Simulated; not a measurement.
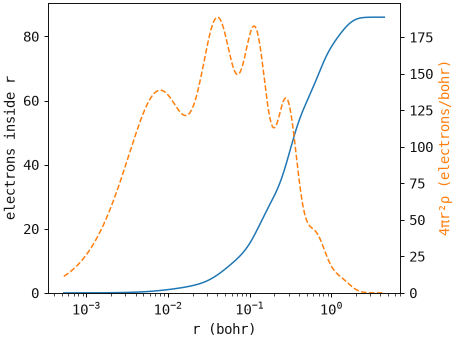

The americium ion Am⁹⁺ in the configuration [Xe] 4f14 5d10 5f1 6s1 6p6 (high spin). Computed with the in-house radial solver: scalar-relativistic Kohn-Sham, BLYP, spin-polarised, spherical densities, finite nucleus.

```
Z 95
configuration [Xe] 4f14 5d10 5f1 6s1 6p6
relativity scalar-relativistic
functional b88,lyp
spin polarised
nucleus finite rms 5.9048 fm
c 137.035999084
```

The plot shows the number of electrons inside radius r (solid) and the radial density 4πr²ρ (dashed).

**What does the plot show?**

The count levels off at 86 electrons. Half of them lie within 0.301 bohr, 90 % within 1.04 bohr and 99 % within 1.93 bohr. The radial density has minima at 0.0164, 0.0714 and 0.199 bohr, where the count stands at 1.8, 10.8 and 30.1; these part the shells that the density resolves.

The run behind this took 0.47 s (wall time) on one thread (processor not recorded).
